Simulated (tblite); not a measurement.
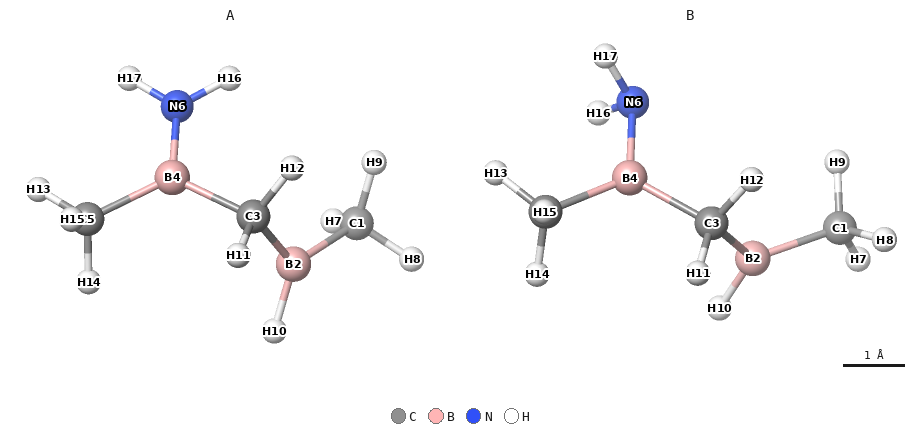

Two geometries of C3H11B2N, drawn at one scale. One is the start of a relaxation, the other its converged end. Style: ball-and-stick. Shown at a tilt.

These are results of GFN2-xTB geometry optimisation, gas phase in tblite 0.8.0, not measurements. 

Question: Which geometry has the lower energy?

Answer: Structure A is the relaxed one. H16 moves most after the best rigid fit: 1.82 Å. By element the largest moves are H 1.82 Å, C 0.42 Å, B 0.38 Å, N 0.21 Å. Among the contacts that change: B4–N6 1.514 → 1.385 Å, N6–H17 1.045 → 1.006 Å, B2–C3 1.591 → 1.561 Å, C5–H14 1.116 → 1.088 Å. Among the angles between lasting bonds that change: B4–N6–H17 107.6° → 123.8°, B4–N6–H16 107.3° → 123.4°, B2–C1–H9 108.8° → 114.6°. Among other motions, groups turn about C1–B2 by about 65°, B2–C3 by about 25°. The energy falls by 27.2 kcal/mol in 141 geometry steps.

The GFN2-xTB geometry optimisation behind this (17 atoms in its input) took 1 s (wall time) on one thread of Intel Xeon at 2.7 GHz, with a peak memory of 0.18 GiB. The host was shared with other jobs.
